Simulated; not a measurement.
## A ladder of methods for Si2H5ClO2 (SMILES O[SiH2][SiH](O)Cl)

Si2H5ClO2: 10 atoms, total charge 0, spin state singlet. As SMILES, `O[SiH2][SiH](O)Cl`. The coordinates come from a PBE0-D4/def2-TZVP relaxation. This is one conformer, not always the lowest.

Quantity: the vertical ionisation energy (to the doublet cation), in eV. The values are calculated.

```tsv
level	kind	program	value (eV)	CPU time (all runs)
HF/cc-pVDZ	Hartree–Fock	unnamed code	9.80	16 s
SVWN5/cc-pVDZ	LDA	unnamed code	9.36	19 s
PBE/cc-pVDZ	GGA	unnamed code	9.28	31 s
r2SCAN/cc-pVDZ	meta-GGA	unnamed code	9.56	72 s
BHLYP/cc-pVDZ	global hybrid	unnamed code	10.05	44 s
PBE0/cc-pVDZ	global hybrid	unnamed code	9.77	48 s
CAM-B3LYP/cc-pVDZ	range-separated hybrid	unnamed code	9.94	54 s
MP2/cc-pVDZ	perturbation theory	unnamed code	9.92	19 s
CCSD/cc-pVDZ	coupled cluster or CI	unnamed code	9.95	3.1 min
```

The values span 9.28 to 10.05 eV. CPU times are rough (shared hosts).

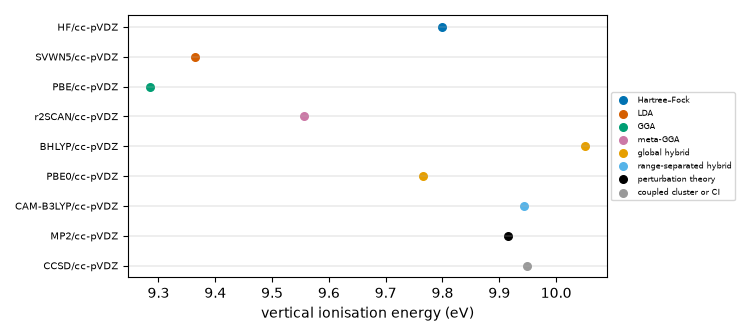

The values of the table, level by level.
